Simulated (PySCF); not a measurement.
## Electronic structure of C₆H₄N₂O (SMILES N#Cc1cc(O)ccn1) in real space

The calculation's input:

```
{"job": {"kind": "nmr", "xc": "PBE0", "basis": "pcSseg-1"}, "charge": 0, "multiplicity": 1}
N      3.542606    -1.278094    -0.013868
C      2.529554    -0.744447    -0.001924
C      1.245285    -0.131601     0.008404
C      0.113404    -0.944529    -0.037889
C     -1.134748    -0.328590    -0.027256
O     -2.290014    -1.019310    -0.068870
C     -1.183872     1.065218     0.028822
C      0.009121     1.765732     0.070611
N      1.198644     1.195777     0.061169
H      0.211101    -2.020547    -0.080857
H     -2.122035    -1.969629    -0.108680
H     -2.138363     1.564435     0.038578
H      0.014928     2.846070     0.114033
```

Command:

```sh
OMP_NUM_THREADS=1 python probes_run.py task.json out
```

Geometry: GFN2-xTB.

All numbers below come from PBE0/pcSseg-1, SCF density, gas phase, non-relativistic (PySCF 2.14.0).

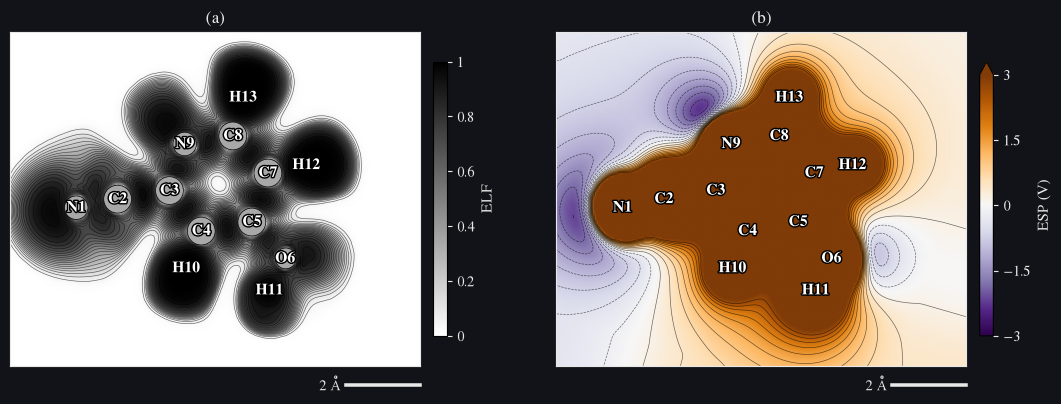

Figure 1. (a) electron localisation function; (b) electrostatic potential on the molecular plane. Grey discs cover the atomic cores in the ELF map.

### What do the fields say about this system?

- The plane passes through N, C, O and H nuclei.
- C–N (1.15 Å): the ELF peaks at about 0.85 between the atoms: a multiple bond.
- C–O (1.35 Å): the ELF peaks at about 0.90 between the atoms: a shared but strongly polarised pair.
- C–C (1.38 Å): the ELF peaks at about 0.95 between the atoms: a covalent bond.
- O–H (0.97 Å): the ELF climbs to about 1 towards the hydrogen, as it does in any bond to H: an ordinary covalent bond to hydrogen.
- C–N (1.32 Å): the ELF peaks at about 0.90 between the atoms (localised, covalent bonding).
- The ELF also peaks beside O6, N1 and N9, away from the bonds: lone-pair regions.
- In this plane, outside the dense part of the molecule, the potential is most negative (−2.3 V) near N9.

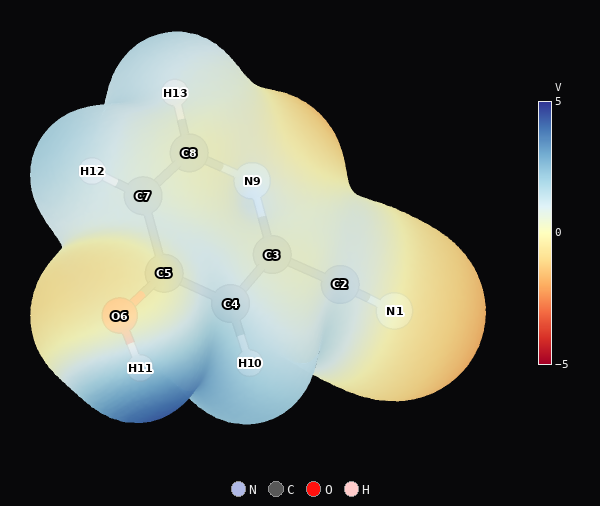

Figure 2. The electrostatic potential painted on the density surface at 0.004 e/bohr³, seen at a tilt; the colour scale runs from red (negative) to blue (positive).

### Describe the electrostatic potential map.

The most negative region (about −2.0 V) lies over N1, the most positive (about +4.1 V) over H11. N1 is a likely acceptor of a hydrogen bond.

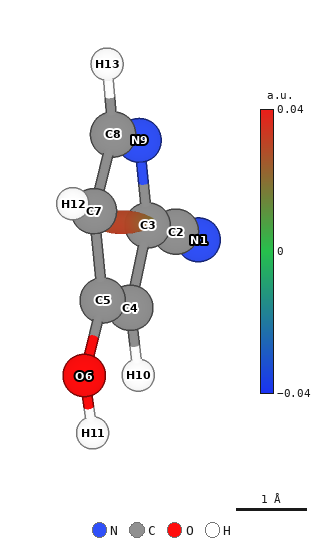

Figure 3. Non-covalent interaction (NCI) plot: the surface where the reduced density gradient is 0.5, for densities under 0.05 a.u., coloured by sign(λ₂)ρ; seen at an oblique angle.

### Which non-covalent interactions does the plot reveal?

Inside the ring or cage of C3, C4, C5, C7, C8 and N9: steric crowding (red).

Time and hardware: the PBE0/pcSseg-1 NMR shielding run behind this (13 atoms in its input) took 25 s (wall time) on one thread of Arm Neoverse V1, with a peak memory of 0.76 GiB. The host was shared, so the time is rough.
